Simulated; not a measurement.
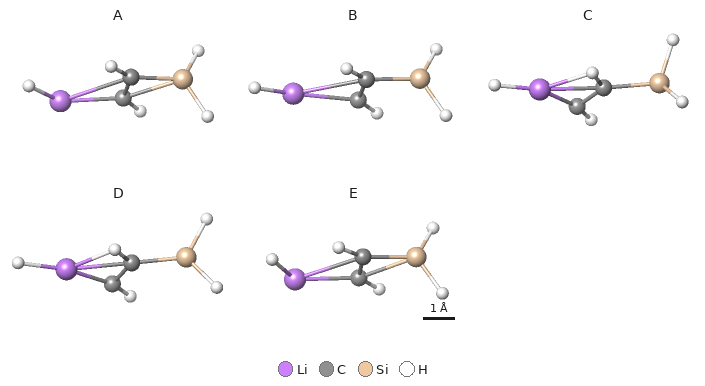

5 geometries from one relaxation of C₂H₅LiSi, in shuffled order. Style: ball-and-stick. Shown from a free direction.

It is one of the separated reactants of a reaction.

Method: RKS PBE-D4/def2-SVP. Settings: force threshold 0.03 eV/Å; at most 250 steps.

**Put them in the order of the run, from the start to the converged end.**

C, D, B, A, E. They are steps 0, 2, 5, 7, 17, at +174.3 kJ/mol, +97.2 kJ/mol, +11.5 kJ/mol, +3.01 kJ/mol relative to the last. The largest move after the best rigid fit is that of an H atom, 0.86 Å. By element the largest moves are H 0.86 Å, Li 0.80 Å, C 0.64 Å, Si 0.43 Å. Near-neighbour distances that change, for instance: C–Si 2.886 → 2.131 Å, H–Li 1.881 → 2.281 Å, C–Li 2.146 → 2.461 Å, C–Li 1.857 → 2.146 Å. Bond angles that change, for instance: C–Li–H 169.7° → 94.1°, C–C–Si 127.4° → 83.6°, Si–C–H 112.4° → 148.4°. After 17 geometry steps the energy has fallen by 174.3 kJ/mol. The largest force component goes from 1.5 to 0.026 eV/Å. Cost: 34 s on 2 threads of Arm Neoverse V1, on a shared host.
